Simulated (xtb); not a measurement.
**ZnSiNH₅O: geometry relaxation (part 1 of 4)**

ZnSiNH₅O, computed with GFN1-xTB (xtb 6.7.1).

The geometry comes from this level: GFN2-xTB.

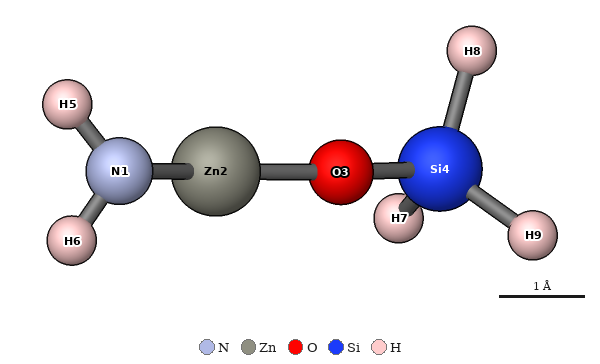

Fig. 1: The structure as given in the input (ball-and-stick view, seen at a tilt; atoms are numbered from 1 in the order of the input). Sticks mark near contacts. Bond lengths as drawn: H–N 1.01 Å, H–Si 1.47 Å, N–Zn 1.81 Å, O–Si 1.60 Å and O–Zn 1.72 Å.

**The input (input.xyz)**
```
9
start
N     -1.62835     2.24017     0.78497
Zn    -0.48199     0.98270     0.16454
O      0.22946    -0.56378    -0.09878
Si     1.14735    -1.81776    -0.49958
H     -1.24566     2.96657     1.37199
H     -2.21992     2.69823     0.10792
H      1.82758    -1.52737    -1.76939
H      2.13217    -2.01846     0.57027
H      0.23936    -2.96030    -0.63195
```

Command:
```bash
xtb input.xyz --gfn1 --ohess vtight | tee input.out
```

**What the program printed**
```
* xtb version 6.7.1
   ID    Z sym.   atoms
    1    7 N      1
    2   30 Zn     2
    3    8 O      3
    4   14 Si     4
    5    1 H      5-9

           -------------------------------------------------
          |                Calculation Setup                |
           -------------------------------------------------

          program call               : xtb input.xyz --gfn1 --ohess vtight
          coordinate file            : input.xyz
          omp threads                :                     1

########################################################################
[WARNING] Please study the warnings concerning your input carefully
-1- prog_main_parseArguments: The use of '--gfn1' is discouraged, please use '--gfn 1' next time
########################################################################

           -------------------------------------------------
          |                 G F N 1 - x T B                 |
           -------------------------------------------------

      * Hamiltonian:
        H0-scaling (s, p, d)           1.850000    2.250000    2.000000
        zeta-weighting                 0.000000
      * Dispersion:
        s8                             2.400000
        a1                             0.630000
        a2                             5.000000
        s9                             0.000000
      * Repulsion:
        kExp                           1.500000
        rExp                           1.000000
      * Coulomb:
        alpha                          2.000000
        third order                    atomic
        anisotropic                    false
      * Halogen bond correction:
        rad-scale                      1.300000
        damping                        0.440000

          ...................................................
          :                      SETUP                      :
          :.................................................:
          :  # basis functions                  32          :
          :  # atomic orbitals                  31          :
          :  # shells                           19          :
          :  # electrons                        22          :
          :  # halogen bonds                     0          :
          :  max. iterations                   250          :
          :  Hamiltonian                  GFN1-xTB          :
          :  restarted?                      false          :
          :  GBSA solvation                  false          :
          :  PC potential                    false          :
          :  electronic temp.          300.0000000     K    :
          :  accuracy                    1.0000000          :
          :  -> integral cutoff          0.2500000E+02      :
          :  -> integral neglect         0.1000000E-07      :
          :  -> SCF convergence          0.1000000E-05 Eh   :
          :  -> wf. convergence          0.2000000E-04 e    :
          :  Broyden damping             0.4000000          :
          :  net charge                          0          :
          :  unpaired electrons                  0          :
          ...................................................

 iter      E             dE          RMSdq      gap      omega  full diag
   1    -13.3682457 -0.133682E+02  0.616E+00    3.16       0.0  T
   2    -13.4069541 -0.387084E-01  0.423E+00    4.45       1.0  T
   3    -13.4067448  0.209232E-03  0.175E+00    3.47       1.0  T
   4    -13.4219531 -0.152083E-01  0.382E-01    3.98       1.0  T
   5    -13.4226121 -0.658989E-03  0.915E-02    3.90       1.0  T
   6    -13.4227065 -0.943678E-04  0.154E-02    3.90       2.2  T
   7    -13.4227085 -0.204867E-05  0.329E-03    3.91      10.1  T
   8    -13.4227085  0.557553E-08  0.196E-03    3.91      17.0  T
   9    -13.4227085 -0.315575E-07  0.371E-04    3.91      89.9  T
  10    -13.4227085 -0.790774E-09  0.681E-05    3.91     489.6  T
  11    -13.4227085 -0.445350E-10  0.151E-05    3.91    2202.0  T

   *** convergence criteria satisfied after 11 iterations ***

         #    Occupation            Energy/Eh            Energy/eV
      -------------------------------------------------------------
         1        2.0000           -0.7300179             -19.8648
       ...           ...                  ...                  ...
         5        2.0000           -0.5120904             -13.9347
         6        2.0000           -0.5035659             -13.7027
         7        2.0000           -0.5026665             -13.6783
         8        2.0000           -0.4644041             -12.6371
         9        2.0000           -0.4184854             -11.3876
        10        2.0000           -0.4177599             -11.3678
        11        2.0000           -0.4063319             -11.0569 (HOMO)
        12                         -0.2627262              -7.1491 (LUMO)
        13                         -0.1716380              -4.6705
        14                         -0.1510145              -4.1093
        15                         -0.1156149              -3.1460
        16                         -0.1038965              -2.8272
       ...                                ...                  ...
        31                          1.3965708              38.0026
      -------------------------------------------------------------
                  HL-Gap            0.1436057 Eh            3.9077 eV
             Fermi-level           -0.3345290 Eh           -9.1030 eV

 SCC (total)                   0 d,  0 h,  0 min,  0.004 sec
 SCC setup                      ...        0 min,  0.000 sec (  1.586%)
 Dispersion                     ...        0 min,  0.000 sec (  0.782%)
 classical contributions        ...        0 min,  0.000 sec (  0.384%)
 integral evaluation            ...        0 min,  0.001 sec ( 22.835%)
 iterations                     ...        0 min,  0.001 sec ( 33.919%)
 molecular gradient             ...        0 min,  0.002 sec ( 38.828%)
 printout                       ...        0 min,  0.000 sec (  1.433%)

         :::::::::::::::::::::::::::::::::::::::::::::::::::::
         ::                     SUMMARY                     ::
         :::::::::::::::::::::::::::::::::::::::::::::::::::::
         :: total energy             -13.328594615673 Eh    ::
         :: gradient norm              0.033066732357 Eh/a0 ::
         :: HOMO-LUMO gap              3.907709707969 eV    ::
         ::.................................................::
         :: SCC energy               -13.422708532401 Eh    ::
         :: -> electrostatic           0.079893202480 Eh    ::
         :: repulsion energy           0.096404049112 Eh    ::
         :: dispersion energy         -0.002290132384 Eh    ::
         :: halogen bond corr.         0.000000000000 Eh    ::
         :: add. restraining           0.000000000000 Eh    ::
         :: total charge              -0.000000000000 e     ::
         :::::::::::::::::::::::::::::::::::::::::::::::::::::

      -----------------------------------------------------------
     |                   =====================                   |
     |                        A N C O P T                        |
     |                   =====================                   |
     |               Approximate Normal Coordinate               |
     |                Rational Function Optimizer                |
      -----------------------------------------------------------
      -----------------------------------------------------------
     |                   =====================                   |
     |                        A N C O P T                        |
     |                   =====================                   |
     |               Approximate Normal Coordinate               |
     |                Rational Function Optimizer                |
      -----------------------------------------------------------

          ...................................................
          :                      SETUP                      :
          :.................................................:
          :   optimization level         verytight          :
          :   max. optcycles                   200          :
          :   ANC micro-cycles                  20          :
          :   degrees of freedom                21          :
          :.................................................:
          :   RF solver                   davidson          :
          :   write xtbopt.log                true          :
          :   linear?                        false          :
          :   energy convergence         0.1000000E-06 Eh   :
          :   grad. convergence          0.2000000E-03 Eh/α :
          :   maxmium RF displ.          1.0000000          :
          :   Hlow (freq-cutoff)         0.1000000E-01      :
          :   Hmax (freq-cutoff)         5.0000000          :
          :   S6 in model hess.         20.0000000          :
          ...................................................

generating ANC from exact Hessian ...
Using Lindh-Hessian (1995)
 Shifting diagonal of input Hessian by    1.0417350931809505E-002
 Lowest  eigenvalues of input Hessian
    0.010000    0.000000    0.000000    0.000000    0.000000    0.000000
    0.000000    0.010632    0.011089    0.019752    0.032592    0.032636
    0.038272    0.048437    0.071940    0.086935    0.105012    0.157282
 Highest eigenvalues
    0.615192    0.660359    0.850260    1.297933    1.346678    2.069571

........................................................................
.............................. CYCLE    1 ..............................
........................................................................

 iter      E             dE          RMSdq      gap      omega  full diag
   1    -13.4227085 -0.134227E+02  0.291E-07    3.91       0.0  T
   2    -13.4227085  0.106581E-13  0.119E-07    3.91  100000.0  T
   3    -13.4227085  0.177636E-14  0.490E-08    3.91  100000.0  T
     SCC iter.                  ...        0 min,  0.000 sec
     gradient                   ...        0 min,  0.002 sec
 * total energy  :   -13.3285946 Eh     change       -0.1467271E-11 Eh
   gradient norm :     0.0330666 Eh/α   predicted     0.0000000E+00 (-100.00%)
   displ. norm   :     0.1526444 α      lambda       -0.2330950E-02
   maximum displ.:     0.1090840 α      in ANC's #7, #10, #15, ...

........................................................................
.............................. CYCLE    2 ..............................
........................................................................

 iter      E             dE          RMSdq      gap      omega  full diag
   1    -13.4252805 -0.134253E+02  0.145E-01    3.84       0.0  T
   2    -13.4253565 -0.759888E-04  0.602E-02    3.90       1.0  T
   3    -13.4253920 -0.354525E-04  0.364E-02    3.87       1.0  T
   4    -13.4253951 -0.309766E-05  0.522E-03    3.88       6.4  T
   5    -13.4253952 -0.937346E-07  0.201E-03    3.88      16.6  T
   6    -13.4253952 -0.761009E-08  0.764E-04    3.88      43.6  T
   7    -13.4253952 -0.282505E-09  0.249E-04    3.88     134.1  T
   8    -13.4253952 -0.185340E-09  0.139E-05    3.88    2403.0  T
   9    -13.4253952 -0.799361E-12  0.804E-07    3.88   41453.3  T
     SCC iter.                  ...        0 min,  0.001 sec
     gradient                   ...        0 min,  0.001 sec
 * total energy  :   -13.3303764 Eh     change       -0.1781787E-02 Eh
   gradient norm :     0.0249740 Eh/α   predicted    -0.1192632E-02 ( -33.07%)
   displ. norm   :     0.1687446 α      lambda       -0.2149738E-02
   maximum displ.:     0.0975814 α      in ANC's #10, #7, #15, ...

........................................................................
.............................. CYCLE    3 ..............................
........................................................................

 iter      E             dE          RMSdq      gap      omega  full diag
   1    -13.4252387 -0.134252E+02  0.276E-01    3.72       0.0  T
   2    -13.4255030 -0.264260E-03  0.115E-01    3.74       1.0  T
   3    -13.4256770 -0.174009E-03  0.664E-02    3.73       1.0  T
   4    -13.4256880 -0.109958E-04  0.106E-02    3.72       3.2  T
   5    -13.4256883 -0.359416E-06  0.295E-03    3.72      11.3  T
   6    -13.4256883 -0.224356E-07  0.933E-04    3.72      35.7  T
   7    -13.4256883 -0.787225E-09  0.335E-04    3.72      99.4  T
   8    -13.4256883 -0.298598E-09  0.264E-05    3.72    1260.7  T
   9    -13.4256883 -0.356160E-11  0.176E-06    3.72   18944.6  T
     SCC iter.                  ...        0 min,  0.001 sec
     gradient                   ...        0 min,  0.002 sec
 * total energy  :   -13.3316839 Eh     change       -0.1307515E-02 Eh
   gradient norm :     0.0138523 Eh/α   predicted    -0.1105474E-02 ( -15.45%)
   displ. norm   :     0.0703624 α      lambda       -0.4821507E-03
   maximum displ.:     0.0396983 α      in ANC's #4, #12, #15, ...

........................................................................
.............................. CYCLE    4 ..............................
........................................................................

 iter      E             dE          RMSdq      gap      omega  full diag
   1    -13.4255674 -0.134256E+02  0.930E-02    3.60       0.0  T
   2    -13.4256065 -0.391751E-04  0.499E-02    3.59       1.0  T
   3    -13.4256369 -0.303213E-04  0.174E-02    3.59       1.9  T
   4    -13.4256373 -0.470713E-06  0.375E-03    3.58       8.9  T
   5    -13.4256374 -0.532836E-07  0.882E-04    3.58      37.8  T
   6    -13.4256374 -0.333547E-08  0.275E-04    3.58     121.0  T
   7    -13.4256374 -0.253104E-09  0.772E-05    3.58     431.7  T
   8    -13.4256374 -0.195151E-10  0.529E-06    3.58    6297.1  T
     SCC iter.                  ...        0 min,  0.001 sec
     gradient                   ...        0 min,  0.001 sec
 * total energy  :   -13.3320375 Eh     change       -0.3536156E-03 Eh
   gradient norm :     0.0069288 Eh/α   predicted    -0.2422690E-03 ( -31.49%)
   displ. norm   :     0.0826380 α      lambda       -0.2912866E-03
   maximum displ.:     0.0626338 α      in ANC's #4, #12, #15, ...

........................................................................
.............................. CYCLE    5 ..............................
........................................................................

 iter      E             dE          RMSdq      gap      omega  full diag
   1    -13.4250656 -0.134251E+02  0.644E-02    3.48       0.0  T
   2    -13.4250867 -0.211115E-04  0.421E-02    3.47       1.0  T
   3    -13.4251051 -0.183438E-04  0.118E-02    3.47       2.8  T
   4    -13.4251051 -0.661052E-07  0.271E-03    3.47      12.3  T
   5    -13.4251051 -0.216798E-07  0.124E-03    3.47      26.8  T
   6    -13.4251052 -0.458606E-08  0.203E-04    3.47     164.2  T
   7    -13.4251052 -0.129576E-09  0.147E-05    3.47    2275.2  T
   8    -13.4251052 -0.110134E-11  0.268E-06    3.47   12459.8  T
     SCC iter.                  ...        0 min,  0.001 sec
     gradient                   ...        0 min,  0.001 sec
 * total energy  :   -13.3322060 Eh     change       -0.1684182E-03 Eh
   gradient norm :     0.0032447 Eh/α   predicted    -0.1466359E-03 ( -12.93%)
   displ. norm   :     0.0327905 α      lambda       -0.2931915E-04
   maximum displ.:     0.0270417 α      in ANC's #4, #12, #7, ...

........................................................................
.............................. CYCLE    6 ..............................
........................................................................

 iter      E             dE          RMSdq      gap      omega  full diag
   1    -13.4245459 -0.134245E+02  0.155E-02    3.45       0.0  T
   2    -13.4245470 -0.109728E-05  0.888E-03    3.45       3.8  T
   3    -13.4245480 -0.986531E-06  0.264E-03    3.45      12.6  T
   4    -13.4245480 -0.122147E-07  0.539E-04    3.45      61.9  T
   5    -13.4245480 -0.370582E-09  0.252E-04    3.45     132.2  T
   6    -13.4245480 -0.155042E-09  0.574E-05    3.45     581.0  T
   7    -13.4245480 -0.125269E-10  0.627E-06    3.45    5316.1  T
     SCC iter.                  ...        0 min,  0.001 sec
     gradient                   ...        0 min,  0.002 sec
 * total energy  :   -13.3322274 Eh     change       -0.2147836E-04 Eh
   gradient norm :     0.0025152 Eh/α   predicted    -0.1467702E-04 ( -31.67%)
   displ. norm   :     0.0462496 α      lambda       -0.2679049E-04
   maximum displ.:     0.0403382 α      in ANC's #4, #12, #2, ...
```

The xtb run behind this (9 atoms in its input) needed 0.24 s of wall time on one thread of AMD EPYC 9R45 (Zen 5). The host was shared with other jobs.
